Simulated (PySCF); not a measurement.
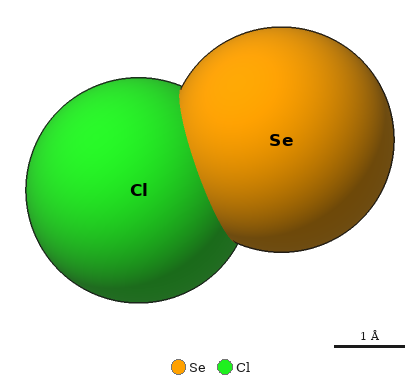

A diatomic species, drawn at its CCSD(T)/STO-3G (UHF) bond length. State: neutral, doublet. Singly occupied orbitals: π↑. Program: PySCF 2.14.0; non-relativistic.

Give the equilibrium distance and the harmonic wavenumber with CCSD(T)/STO-3G (UHF); MP2/STO-3G (UHF); PBE/STO-3G (UKS); PBE0/STO-3G (UKS).

The species is SeCl.

```tsv
level	r_e (Å)	ω_e (cm⁻¹)
CCSD(T)/STO-3G (UHF)	2.222	469
MP2/STO-3G (UHF)	2.201	510
PBE/STO-3G (UKS)	2.214	475
PBE0/STO-3G (UKS)	2.194	497
```

The run warned: fragment energies failed.
